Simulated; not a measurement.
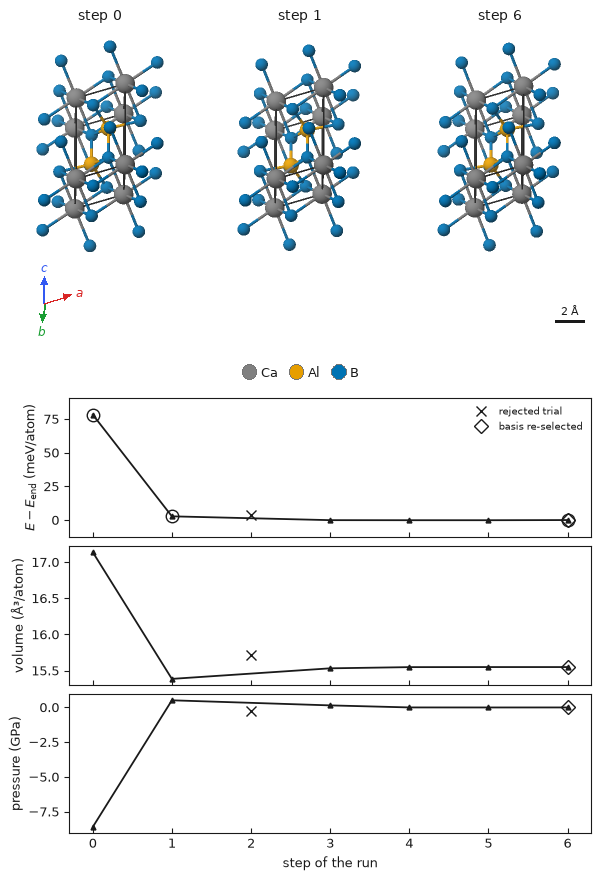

Frames of a relaxation of a crystal of CaAl₂B₂ (a generated structure, set up in P-3m1), marked on the history of the run. A ball-and-stick model of the cell of the calculation, reduced to other axes, seen from a free direction. Lengths and directions refer to the drawn axes.

All numbers below come from DFT, PAW plane waves, r2SCAN.

Input file:
```yaml
crystal:
  lattice:
    - [1.926425, 3.336661, 0.0]
    - [-1.926425, 3.336661, 0.0]
    - [0.0, 0.0, 6.665524]
  atoms:
    - { symbol: Ca, position: [0.0, 0.0, 0.0] }
    - { symbol: Al, position: [0.3333, 0.3334, 0.63] }
    - { symbol: Al, position: [0.6667, 0.6666, 0.37] }
    - { symbol: B, position: [0.3333, 0.3334, 0.27] }
    - { symbol: B, position: [0.6667, 0.6666, 0.73] }
  symmetry: { tolerance: 0.0003 }
kpoints:
  mp_grid: { grid: [5, 5, 3], shift: [0, 0, 0] }
magnetization:
  spin_polarized: false
scf:
  occupations: { method: fermi_dirac, width: 0.0132 }
hamiltonian:
  pseudopotentials: { kind: paw }
  xc: r2scan
basis:
  ecutwfc: 500
output:
  forces: true
  stress: true
  eigenvalues: true
relax:
  max_steps: 40
  cell: {}
```

Launched with:
```bash
dft run input.yaml --threads 1 --pin off --max-ram 2560MiB --backend cpu --events-out ev --progress --plain --runs-dir out
```

Describe the path.

Answer. The energy falls by 78.2 meV per atom in 4 accepted moves (6 points after the start). Largest force component: 1.2 eV/Å at the start, 0.0015 eV/Å at the end. The pressure goes from −8.60 to −0.01 GPa. The line search rejected the trial step at point 2 of the run. At 1 point the geometry stayed and the basis and grid were re-selected for the new cell (energy shift of 0.1 meV per atom at most each time). The largest moves relative to the cell, 0.12 Å, are those of B4 and B5. B4 goes along +c. Largest moves by element: B 0.12 Å, Al 0.03 Å. Ca stays in place. Cell: a = b 3.853 → 3.719 Å (−3.5 %), c 6.666 → 6.492 Å (−2.6 %). Volume −9.3 %. Among the contacts that change: Al2–B4 2.400 → 2.249 Å, Al2–B5 2.322 → 2.206 Å, Ca1–B4 2.861 → 2.846 Å. Bond angles that change, for instance: B4–Al3–B5 106.7° → 103.3°, B4–Ca1–B4 84.6° → 81.6°, B4–Ca1–B5 95.4° → 98.4°. The space group stays P-3m1 (No. 164). From step 0 to 1: B atoms move most (0.09 Å), volume −10.2 %, energy −75.5 meV per atom. From step 1 to 6: B atoms move most (0.03 Å), volume +1.1 %, energy −2.8 meV per atom.

```json
{"step": "0", "E − E(0), meV/atom": "0.00", "largest force component, eV/Å": "1.1887", "pressure, GPa": "-8.60", "volume, Å³/atom": "17.138", "note": ""}
{"step": "1", "E − E(0), meV/atom": "-75.48", "largest force component, eV/Å": "0.1707", "pressure, GPa": "0.51", "volume, Å³/atom": "15.386", "note": ""}
{"step": "2", "E − E(0), meV/atom": "-74.53", "largest force component, eV/Å": "0.2680", "pressure, GPa": "-0.25", "volume, Å³/atom": "15.711", "note": "rejected"}
{"step": "3", "E − E(0), meV/atom": "-78.31", "largest force component, eV/Å": "0.0425", "pressure, GPa": "0.14", "volume, Å³/atom": "15.532", "note": ""}
{"step": "4", "E − E(0), meV/atom": "-78.36", "largest force component, eV/Å": "0.0115", "pressure, GPa": "-0.01", "volume, Å³/atom": "15.548", "note": ""}
{"step": "5", "E − E(0), meV/atom": "-78.36", "largest force component, eV/Å": "0.0014", "pressure, GPa": "-0.01", "volume, Å³/atom": "15.549", "note": ""}
{"step": "6", "E − E(0), meV/atom": "-78.24", "largest force component, eV/Å": "0.0015", "pressure, GPa": "-0.01", "volume, Å³/atom": "15.549", "note": "same geometry, new basis"}
```

Time and hardware: the run behind this (5 atoms in its input) needed 22 s (wall time) on one thread of Intel Xeon Platinum 8488C (Sapphire Rapids), with a peak memory of 0.59 GiB. The host was shared, and the program was a development build.
